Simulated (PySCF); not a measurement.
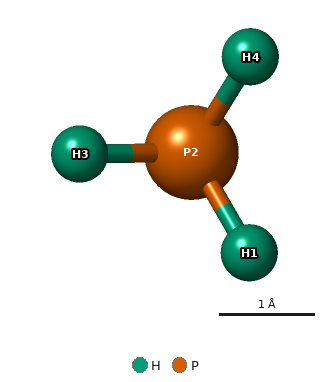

*The input geometry (ball-and-stick view, seen on its broad side; atoms are numbered from 1 in the order of the input).*

**Geometry relaxation of PH3**

System: PH3.
Method: RKS PBE0-D4/def2-TZVP, density fitting (PySCF 2.14.0).

**Input file**
```python
import json, numpy as np
from pyscf import gto, scf, dft, mp, cc
EV, BOHR = 27.211386245988, 0.529177210903
mol = gto.M(atom="""
H 0.930466 -1.888739 1.239092
P 1.321205 -0.524456 1.244735
H 2.239668 -0.703139 2.312905
H 2.311698 -0.718317 0.247125
""", basis="def2-tzvp", charge=0, spin=0, max_memory=7225, verbose=0)
def mean_field(mol, dm=None):
    mf = dft.RKS(mol, xc="pbe0").density_fit()
    mf.conv_tol = 1e-9; mf.grids.level = 4
    mf.kernel(dm0=dm)
    if not mf.converged: mf = mf.newton().run(mf.mo_coeff, mf.mo_occ)
    assert mf.converged
    return mf
def d4(mol):
    from pyscf.dispersion.dftd4 import DFTD4Dispersion
    real = gto.M(atom=[(mol.atom_pure_symbol(i), mol.atom_coord(i)) for i in range(4)], unit='B', charge=mol.charge, spin=None, basis='def2-svp', verbose=0)
    r = DFTD4Dispersion(real, xc="pbe0", atm=True).get_dispersion(grad=True); return r["energy"], r["gradient"]
def energy_and_gradient(mol, dm=None):
    mf = mean_field(mol, dm); e, g = d4(mol)
    return mf, (mf.e_tot + e) * EV, (mf.nuc_grad_method().kernel()[:4] + g) * EV / BOHR
out = {}
# rational-function steps on a BFGS-updated Hessian; the first Hessian (eV/A^2) comes from GFN2-xTB
H = np.load("h0.npy"); x = mol.atom_coords(unit="A").ravel(); dm = old = None; trust = 0.2; steps = []
for it in range(90):
    mol.set_geom_(x.reshape(-1, 3), unit="A"); mf, e, g = energy_and_gradient(mol, dm); g = g.ravel(); dm = mf.make_rdm1()
    print(f"relax step {it + 1}: E = {e:.6f} eV, largest force component {abs(g).max():.4f} eV/A", flush=True); steps.append([e, x.reshape(-1, 3).tolist(), (-g).reshape(-1, 3).tolist()])
    if abs(g).max() < 0.008: out['converged'] = True; break
    if old is not None:
        s, z = x - old[0], g - old[1]
        if s @ z > 1e-8: H = H + np.outer(z, z) / (s @ z) - np.outer(H @ s, H @ s) / (s @ H @ s)
        trust = max(0.03, trust / 2) if e > old[2] + 1e-4 else min(0.35, trust * 1.3)
    w, V = np.linalg.eigh(H); w = np.maximum(abs(w), 0.08); f = V.T @ g; M = np.diag(np.append(w, 0.0)); M[-1, :-1] = M[:-1, -1] = f
    dx = V @ (-f / (w - np.linalg.eigvalsh(M)[0])); big = np.linalg.norm(dx.reshape(-1, 3), axis=1).max(); dx *= min(1, trust / big)
    old = (x, g, e); x = x + dx
out.update(energy=e, forces=steps[-1][2], positions=steps[-1][1], steps=steps)
out['s2'] = mf.spin_square()[0]; out['nelec'] = mol.nelec
print(f"Total energy {out['energy']:.6f} eV, <S^2> {out['s2']:.4f}")
json.dump(out, open("out.json", "w"), default=float)
```

Launch command:
```bash
OMP_NUM_THREADS=4 python run.py
```

**The program's output**
```
relax step 1: E = -9333.966463 eV, largest force component 0.0460 eV/A
relax step 2: E = -9333.966643 eV, largest force component 0.0084 eV/A
relax step 3: E = -9333.966653 eV, largest force component 0.0019 eV/A
```

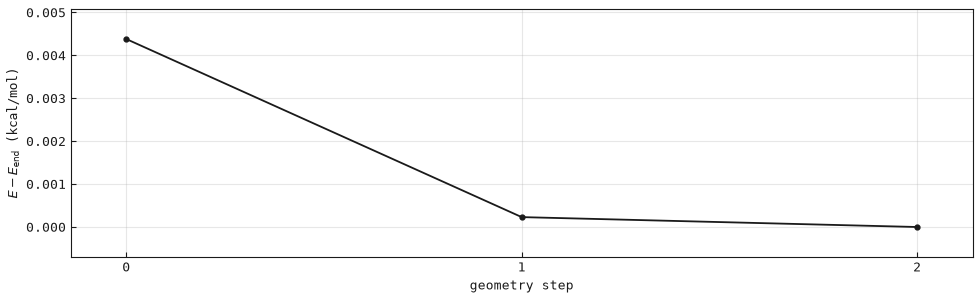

*Progress of the relaxation, step by step (the first geometry is step 0 here and step 1 in the log).*

The energy falls by next to nothing (0.0 kcal/mol) in 2 geometry steps. Largest force component: 0.046 eV/Å at the start, 0.0019 eV/Å at the end. The largest moves after the best rigid fit, 0.004 Å, are those of P2 and H3. Largest moves by element: H 0.004 Å, P 0.004 Å. (Atoms are counted from 1 in the order of the input.)

```
Total energy -9333.966653 eV, <S^2> 0.0000
```

**Trajectory as extended XYZ (Å, eV, eV/Å), 3 frames, from step=1 to step=3**
```
4
Properties=species:S:1:pos:R:3:forces:R:3 step=1 energy=-9333.96646
H     0.9305   -1.8887    1.2391    0.0148  -0.0148   0.0056
P     1.3212   -0.5245    1.2447   -0.0344   0.0460   0.0077
H     2.2397   -0.7031    2.3129    0.0027  -0.0177  -0.0174
H     2.3117   -0.7183    0.2471    0.0169  -0.0136   0.0041
4
Properties=species:S:1:pos:R:3:forces:R:3 step=2 energy=-9333.96664
H     0.9322   -1.8886    1.2402    0.0053   0.0013   0.0001
P     1.3191   -0.5223    1.2446   -0.0084   0.0063  -0.0044
H     2.2392   -0.7050    2.3102    0.0036  -0.0042   0.0001
H     2.3123   -0.7189    0.2490   -0.0005  -0.0035   0.0043
4
Properties=species:S:1:pos:R:3:forces:R:3 step=3 energy=-9333.96665
H     0.9330   -1.8883    1.2402   -0.0006  -0.0014  -0.0001
P     1.3184   -0.5218    1.2447    0.0003   0.0011   0.0019
H     2.2393   -0.7057    2.3097   -0.0007   0.0003  -0.0006
H     2.3118   -0.7194    0.2497    0.0010  -0.0001  -0.0012
```

**Summary**

- outcome: converged
- total energy: −9333.9667 eV
- largest force (length of the vector) at the end: 0.002 eV/Å
- hardware: 4 threads of Oxide Virtual Turin-like, 27 GiB of memory available, shared host
- wall time: 3.9 s (CPU time 11 s)
- peak memory: 0.56 GiB
